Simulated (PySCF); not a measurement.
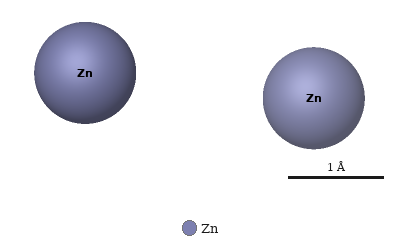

**Figure 1.** The structure (ball-and-stick view, seen at a tilt).

# Zn2: single-point calculation

System: Zn2.
Method: RHF/lanl2dz, casci (PySCF 2.14.0).

Some settings of this run were made unusual or wrong on purpose.

**The program's output**
```
PySCF version 2.14.0

[INPUT] verbose = 4
[INPUT] num. atoms = 2
[INPUT] num. electrons = 24
[INPUT] charge = 0
[INPUT] spin (= nelec alpha-beta = 2S) = 0
[INPUT] symmetry False subgroup None
[INPUT] Mole.unit = angstrom
[INPUT] Symbol           X                Y                Z      unit          X                Y                Z       unit  Magmom
[INPUT]  1 Zn     0.000000000000   0.000000000000   0.000000000000 AA    0.000000000000   0.000000000000   0.000000000000 Bohr   0.0
[INPUT]  2 Zn     0.000000000000   0.000000000000   2.737000000000 AA    0.000000000000   0.000000000000   5.172180402935 Bohr   0.0

nuclear repulsion = 27.8412562559298
number of shells = 12
number of NR pGTOs = 68
number of NR cGTOs = 36
basis = lanl2dz
ecp = {'Zn': 'lanl2dz'}

******** <class 'pyscf.df.df_jk.DFRHF'> ********
method = DFRHF
initial guess = chk
damping factor = 0
level_shift factor = 0
DIIS = <class 'pyscf.scf.diis.CDIIS'>
diis_start_cycle = 1
diis_space = 8
diis_damp = 0
SCF conv_tol = 1e-09
SCF conv_tol_grad = None
SCF max_cycles = 50
direct_scf = False
Set gradient conv threshold to 3.16228e-05

Initial guess from minao.
******** <class 'pyscf.df.df.DF'> ********
auxbasis = def2-universal-jkfit
init E= -118.948423580686

WARN: HOMO 0.369699546247216 == LUMO 0.369699546247224

cycle= 1 E= -52.1359100811993  delta_E= 66.8  |g|= 6.98  |ddm|= 21.1
  HOMO = -2.72370124844188  LUMO = -2.56848458707927  gap/eV = 4.22366
cycle= 2 E= -117.619169029689  delta_E= -65.5  |g|= 5.68  |ddm|= 19.4
  HOMO = -1.09261374753485  LUMO = -0.723646541209111  gap/eV = 10.04011
cycle= 3 E= -123.687494346569  delta_E= -6.07  |g|= 4.28  |ddm|= 2.41
  HOMO = -0.600310028590229  LUMO = -0.227372985199751  gap/eV = 10.14813
cycle= 4 E= -126.165286939569  delta_E= -2.48  |g|= 2.41  |ddm|= 1.63
  HOMO = -0.213027392900599  LUMO = 0.0362795395008209  gap/eV = 6.78399
cycle= 5 E= -127.00990072586  delta_E= -0.845  |g|= 0.297  |ddm|= 2.47
  HOMO = -0.231761250303095  LUMO = 0.0279332466181823  gap/eV = 7.06665
cycle= 6 E= -127.022162540842  delta_E= -0.0123  |g|= 0.0255  |ddm|= 0.178
  HOMO = -0.234500969649098  LUMO = 0.0253876622931119  gap/eV = 7.07193
cycle= 7 E= -127.022447816799  delta_E= -0.000285  |g|= 0.00372  |ddm|= 0.113
  HOMO = -0.234703425948072  LUMO = 0.0246494460748503  gap/eV = 7.05735
cycle= 8 E= -127.022463154458  delta_E= -1.53e-05  |g|= 0.000339  |ddm|= 0.0327
  HOMO = -0.234598414330304  LUMO = 0.0247202376915286  gap/eV = 7.05642
cycle= 9 E= -127.022463315849  delta_E= -1.61e-07  |g|= 0.000125  |ddm|= 0.00258
  HOMO = -0.234570366112956  LUMO = 0.0247271560829262  gap/eV = 7.05584
cycle= 10 E= -127.02246332396  delta_E= -8.11e-09  |g|= 7.75e-06  |ddm|= 0.000299
  HOMO = -0.234567886471467  LUMO = 0.0247287924877712  gap/eV = 7.05582
cycle= 11 E= -127.022463324025  delta_E= -6.47e-11  |g|= 1.14e-06  |ddm|= 4.43e-05
  HOMO = -0.234567847201959  LUMO = 0.02472891624499  gap/eV = 7.05582
```

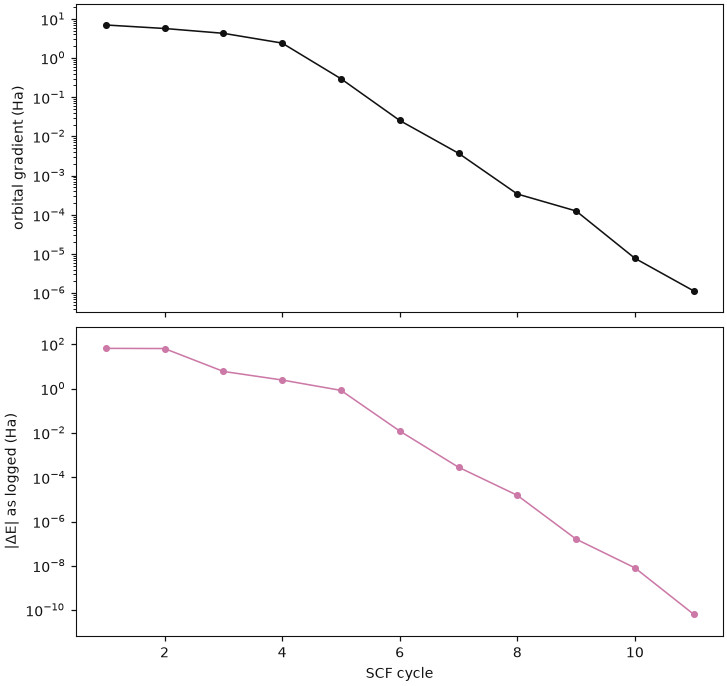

**Figure 2.** Convergence of the self-consistent field: orbital gradient and size of the energy change against the SCF cycle. The residual falls at every step.

```
Extra cycle  E= -127.022463324026  delta_E= -9.66e-13  |g|= 4.03e-07  |ddm|= 4.54e-06
converged SCF energy = -127.022463324026

******** <class 'pyscf.mcscf.df.DFCASCI'> ********
CAS (2e+2e, 6o), ncore = 10, nvir = 20
natorb = False
canonicalization = True
sorting_mo_energy = False
******** <class 'pyscf.fci.direct_spin1.FCISolver'> ********
max. cycles = 200
conv_tol = 1e-08
davidson only = False
linear dependence = 1e-12
level shift = 0.001
max iter space = 12
nroots = 1
pspace_size = 400
spin = None
DFCASCI/DFCASSCF: density fitting for JK matrix and 2e integral transformation
Density matrix diagonal elements [1.98362937 1.95092976 0.00701584 0.01483947 0.03465734 0.00892823]
CASCI converged
CASCI E = -127.034932533122  E(CI) = -2.53497144922186  S^2 = 0.0000000
Natural occ [1.98404068 1.95092976 0.03424604 0.01483947 0.00892823 0.00701584]
Natural orbital (expansion on meta-Lowdin AOs) in CAS space
               #1        #2        #3        #4        #5
0 Zn 4s          0.66219   0.63753  -0.05068   0.00000   0.00000
0 Zn 5s          0.22137   0.20336  -0.16610   0.00000   0.00000
0 Zn 4px        -0.00000  -0.00000  -0.00000   0.35045   0.32384
0 Zn 4py        -0.00000   0.00000  -0.00000  -0.00728  -0.00673
0 Zn 4pz         0.08597  -0.10554   0.45613  -0.00000   0.00000
0 Zn 5px         0.00000   0.00000   0.00000   0.61375   0.62795
0 Zn 5py        -0.00000   0.00000  -0.00000  -0.01275  -0.01304
0 Zn 5pz         0.06044  -0.20086   0.51163  -0.00000   0.00000
0 Zn 3dxy        0.00000  -0.00000   0.00000   0.00000   0.00000
0 Zn 3dyz       -0.00000  -0.00000  -0.00000   0.00033  -0.00040
0 Zn 3dz^2      -0.03745   0.02627  -0.00496  -0.00000   0.00000
0 Zn 3dxz       -0.00000   0.00000  -0.00000  -0.01584   0.01935
0 Zn 3dx2-y2    -0.00000   0.00000  -0.00000   0.00000  -0.00000
0 Zn 4dxy        0.00000  -0.00000   0.00000  -0.00000   0.00000
0 Zn 4dyz       -0.00000   0.00000  -0.00000  -0.00012   0.00031
0 Zn 4dz^2      -0.00770   0.00563  -0.00076  -0.00000  -0.00000
0 Zn 4dxz       -0.00000  -0.00000   0.00000   0.00556  -0.01480
0 Zn 4dx2-y2    -0.00000   0.00000  -0.00000   0.00000   0.00000
1 Zn 4s          0.66219  -0.63753  -0.05068   0.00000  -0.00000
1 Zn 5s          0.22137  -0.20336  -0.16610   0.00000  -0.00000
1 Zn 4px        -0.00000  -0.00000   0.00000   0.35045  -0.32384
1 Zn 4py         0.00000   0.00000  -0.00000  -0.00728   0.00673
1 Zn 4pz        -0.08597  -0.10554  -0.45613   0.00000  -0.00000
1 Zn 5px         0.00000   0.00000   0.00000   0.61375  -0.62795
1 Zn 5py        -0.00000   0.00000  -0.00000  -0.01275   0.01304
1 Zn 5pz        -0.06044  -0.20086  -0.51163   0.00000   0.00000
1 Zn 3dxy        0.00000   0.00000   0.00000   0.00000   0.00000
1 Zn 3dyz       -0.00000   0.00000  -0.00000  -0.00033  -0.00040
1 Zn 3dz^2      -0.03745  -0.02627  -0.00496   0.00000  -0.00000
1 Zn 3dxz       -0.00000  -0.00000  -0.00000   0.01584   0.01935
1 Zn 3dx2-y2    -0.00000  -0.00000  -0.00000   0.00000  -0.00000
1 Zn 4dxy        0.00000   0.00000   0.00000  -0.00000  -0.00000
1 Zn 4dyz       -0.00000  -0.00000  -0.00000   0.00012   0.00031
1 Zn 4dz^2      -0.00770  -0.00563  -0.00076  -0.00000  -0.00000
1 Zn 4dxz       -0.00000  -0.00000   0.00000  -0.00556  -0.01480
1 Zn 4dx2-y2    -0.00000  -0.00000  -0.00000   0.00000   0.00000
               #6
0 Zn 4s         -0.00000
0 Zn 5s         -0.00000
0 Zn 4px         0.00728
0 Zn 4py         0.35045
0 Zn 4pz         0.00000
0 Zn 5px         0.01275
0 Zn 5py         0.61375
0 Zn 5pz         0.00000
0 Zn 3dxy       -0.00000
0 Zn 3dyz       -0.01584
0 Zn 3dz^2      -0.00000
0 Zn 3dxz       -0.00033
0 Zn 3dx2-y2    -0.00000
0 Zn 4dxy       -0.00000
0 Zn 4dyz        0.00556
0 Zn 4dz^2       0.00000
0 Zn 4dxz        0.00012
0 Zn 4dx2-y2    -0.00000
1 Zn 4s          0.00000
1 Zn 5s          0.00000
1 Zn 4px         0.00728
1 Zn 4py         0.35045
1 Zn 4pz        -0.00000
1 Zn 5px         0.01275
1 Zn 5py         0.61375
1 Zn 5pz        -0.00000
1 Zn 3dxy       -0.00000
1 Zn 3dyz        0.01584
1 Zn 3dz^2      -0.00000
1 Zn 3dxz        0.00033
1 Zn 3dx2-y2     0.00000
1 Zn 4dxy       -0.00000
1 Zn 4dyz       -0.00556
1 Zn 4dz^2       0.00000
1 Zn 4dxz       -0.00012
1 Zn 4dx2-y2    -0.00000
<mo_coeff-mcscf|mo_coeff-hf>  1      1        0.99999839
<mo_coeff-mcscf|mo_coeff-hf>  2      3        1.00000000
<mo_coeff-mcscf|mo_coeff-hf>  3      2        1.00000000
<mo_coeff-mcscf|mo_coeff-hf>  4      4        0.99999998
<mo_coeff-mcscf|mo_coeff-hf>  5      5        0.99999837
<mo_coeff-mcscf|mo_coeff-hf>  6      7        0.99999681
<mo_coeff-mcscf|mo_coeff-hf>  7      6        0.99999997
<mo_coeff-mcscf|mo_coeff-hf>  8      8        1.00000000
<mo_coeff-mcscf|mo_coeff-hf>  9      9        1.00000000
<mo_coeff-mcscf|mo_coeff-hf>  10     10       0.99999684
<mo_coeff-mcscf|mo_coeff-hf>  11     11       1.00000000
<mo_coeff-mcscf|mo_coeff-hf>  12     12       1.00000000
<mo_coeff-mcscf|mo_coeff-hf>  13     13       1.00000000
<mo_coeff-mcscf|mo_coeff-hf>  14     14       1.00000000
<mo_coeff-mcscf|mo_coeff-hf>  15     15       1.00000000
<mo_coeff-mcscf|mo_coeff-hf>  16     16       1.00000000
<mo_coeff-mcscf|mo_coeff-hf>  17     17       0.99999777
<mo_coeff-mcscf|mo_coeff-hf>  18     18       0.99999958
<mo_coeff-mcscf|mo_coeff-hf>  19     19       0.99999997
<mo_coeff-mcscf|mo_coeff-hf>  20     20       0.99999996
<mo_coeff-mcscf|mo_coeff-hf>  21     21       0.99999996
<mo_coeff-mcscf|mo_coeff-hf>  22     23       0.99999771
<mo_coeff-mcscf|mo_coeff-hf>  23     22       0.99999992
<mo_coeff-mcscf|mo_coeff-hf>  24     24       0.99999943
<mo_coeff-mcscf|mo_coeff-hf>  25     25       0.99999991
<mo_coeff-mcscf|mo_coeff-hf>  26     27       0.99999996
<mo_coeff-mcscf|mo_coeff-hf>  27     26       0.99999996
<mo_coeff-mcscf|mo_coeff-hf>  28     28       0.99999909
<mo_coeff-mcscf|mo_coeff-hf>  29     29       0.99999902
<mo_coeff-mcscf|mo_coeff-hf>  30     31       0.99999992
<mo_coeff-mcscf|mo_coeff-hf>  31     30       0.99999993
<mo_coeff-mcscf|mo_coeff-hf>  32     33       0.99999991
<mo_coeff-mcscf|mo_coeff-hf>  33     32       0.99999992
<mo_coeff-mcscf|mo_coeff-hf>  34     34       0.99999984
<mo_coeff-mcscf|mo_coeff-hf>  35     35       0.99999999
<mo_coeff-mcscf|mo_coeff-hf>  36     36       1.00000000
** Largest CI components **
  [alpha occ-orbitals] [beta occ-orbitals]            CI coefficient
  [0 1]                [0 1]                           0.983508220393
  [0 4]                [0 4]                          -0.127205073412
 ** Mulliken pop on meta-lowdin orthogonal AOs  **
 ** Mulliken pop  **
pop of  0 Zn 4s           1.66811
pop of  0 Zn 5s           0.17905
pop of  0 Zn 4px          0.00366
pop of  0 Zn 4py          0.00176
pop of  0 Zn 4pz          0.04759
pop of  0 Zn 5px          0.00936
pop of  0 Zn 5py          0.00289
pop of  0 Zn 5pz          0.09532
pop of  0 Zn 3dxy         1.81101
pop of  0 Zn 3dyz         1.80899
pop of  0 Zn 3dz^2        1.80359
pop of  0 Zn 3dxz         1.80899
pop of  0 Zn 3dx2-y2      1.81101
pop of  0 Zn 4dxy         0.18899
pop of  0 Zn 4dyz         0.18988
pop of  0 Zn 4dz^2        0.19096
pop of  0 Zn 4dxz         0.18988
pop of  0 Zn 4dx2-y2      0.18899
pop of  1 Zn 4s           1.66811
pop of  1 Zn 5s           0.17905
pop of  1 Zn 4px          0.00366
pop of  1 Zn 4py          0.00176
pop of  1 Zn 4pz          0.04759
pop of  1 Zn 5px          0.00936
pop of  1 Zn 5py          0.00289
pop of  1 Zn 5pz          0.09532
pop of  1 Zn 3dxy         1.81101
pop of  1 Zn 3dyz         1.80899
pop of  1 Zn 3dz^2        1.80359
pop of  1 Zn 3dxz         1.80899
pop of  1 Zn 3dx2-y2      1.81101
pop of  1 Zn 4dxy         0.18899
pop of  1 Zn 4dyz         0.18988
pop of  1 Zn 4dz^2        0.19096
pop of  1 Zn 4dxz         0.18988
pop of  1 Zn 4dx2-y2      0.18899
 ** Mulliken atomic charges  **
charge of    0Zn =     -0.00000
charge of    1Zn =      0.00000
Mulliken spin population analysis on meta-Lowdin AOs:
 ** Mulliken pop on meta-lowdin orthogonal AOs  **
 ** Mulliken pop  **
pop of  0 Zn 4s          -0.00000
pop of  0 Zn 5s          -0.00000
pop of  0 Zn 4px          0.00000
pop of  0 Zn 4py          0.00000
pop of  0 Zn 4pz         -0.00000
pop of  0 Zn 5px          0.00000
pop of  0 Zn 5py          0.00000
pop of  0 Zn 5pz          0.00000
pop of  0 Zn 3dxy        -0.00000
pop of  0 Zn 3dyz         0.00000
pop of  0 Zn 3dz^2       -0.00000
pop of  0 Zn 3dxz         0.00000
pop of  0 Zn 3dx2-y2     -0.00000
pop of  0 Zn 4dxy        -0.00000
pop of  0 Zn 4dyz         0.00000
pop of  0 Zn 4dz^2        0.00000
pop of  0 Zn 4dxz         0.00000
pop of  0 Zn 4dx2-y2     -0.00000
pop of  1 Zn 4s           0.00000
pop of  1 Zn 5s           0.00000
pop of  1 Zn 4px          0.00000
pop of  1 Zn 4py          0.00000
pop of  1 Zn 4pz          0.00000
pop of  1 Zn 5px          0.00000
pop of  1 Zn 5py          0.00000
pop of  1 Zn 5pz          0.00000
pop of  1 Zn 3dxy         0.00000
pop of  1 Zn 3dyz         0.00000
pop of  1 Zn 3dz^2       -0.00000
pop of  1 Zn 3dxz         0.00000
pop of  1 Zn 3dx2-y2      0.00000
pop of  1 Zn 4dxy        -0.00000
pop of  1 Zn 4dyz         0.00000
pop of  1 Zn 4dz^2        0.00000
pop of  1 Zn 4dxz         0.00000
pop of  1 Zn 4dx2-y2     -0.00000
 ** Mulliken atomic charges  **
charge of    0Zn =     12.00000
charge of    1Zn =     12.00000
spop of 0 Zn 4s        -0.00000
spop of 0 Zn 5s        -0.00000
spop of 0 Zn 4px        0.00000
spop of 0 Zn 4py        0.00000
spop of 0 Zn 4pz       -0.00000
spop of 0 Zn 5px        0.00000
spop of 0 Zn 5py        0.00000
spop of 0 Zn 5pz        0.00000
spop of 0 Zn 3dxy      -0.00000
spop of 0 Zn 3dyz       0.00000
spop of 0 Zn 3dz^2     -0.00000
spop of 0 Zn 3dxz       0.00000
spop of 0 Zn 3dx2-y2   -0.00000
spop of 0 Zn 4dxy      -0.00000
spop of 0 Zn 4dyz       0.00000
spop of 0 Zn 4dz^2      0.00000
spop of 0 Zn 4dxz       0.00000
spop of 0 Zn 4dx2-y2   -0.00000
spop of 1 Zn 4s         0.00000
spop of 1 Zn 5s         0.00000
spop of 1 Zn 4px        0.00000
spop of 1 Zn 4py        0.00000
spop of 1 Zn 4pz        0.00000
spop of 1 Zn 5px        0.00000
spop of 1 Zn 5py        0.00000
spop of 1 Zn 5pz        0.00000
spop of 1 Zn 3dxy       0.00000
spop of 1 Zn 3dyz       0.00000
spop of 1 Zn 3dz^2     -0.00000
spop of 1 Zn 3dxz       0.00000
spop of 1 Zn 3dx2-y2    0.00000
spop of 1 Zn 4dxy      -0.00000
spop of 1 Zn 4dyz       0.00000
spop of 1 Zn 4dz^2      0.00000
spop of 1 Zn 4dxz       0.00000
spop of 1 Zn 4dx2-y2   -0.00000
Mulliken atomic spins:
spin of  0Zn =      0.00000
spin of  1Zn =      0.00000
Dipole moment(X, Y, Z, Debye):  0.00000, -0.00000, -0.00000
orbital energies (hartree): [-0.767  -0.3629 -0.2346  0.0247  0.0247  0.0432]
```

This output came from the following input.

**The input**
```python
from pyscf import gto, scf, mcscf

mol = gto.M(
    atom='Zn 0 0 0; Zn 0 0 2.737',
    basis='lanl2dz',
    ecp={'Zn': 'lanl2dz'},
    charge=0,
    spin=0,
    verbose=4,
)
mf = scf.RHF(mol)
mf = mf.density_fit(auxbasis='def2-universal-jkfit')
mf.init_guess = 'chk'
mf.kernel()
mc = mcscf.CASCI(mf, 6, 4)
mc.kernel()
mc.analyze()
mf.dip_moment()
print('orbital energies (hartree):', mf.mo_energy[..., max(0, mol.nelec[1]-3):mol.nelec[0]+3].round(4))
```

Launch command:
```bash
OMP_NUM_THREADS=1 python input.py
```

**Outcome**

```tsv
quantity	value
outcome	converged
SCF energy	−127.022463 hartree
dipole moment	0.00 D
hardware	1 CPU thread, shared host
wall time	0.92 s
```

**Diagnosis**

Some settings of this run were drawn to be unusual or wrong. It converged; results that depend on the unusual settings are not reference values.

Hardware used: one thread of Arm Neoverse V2. The machine was shared with other jobs.
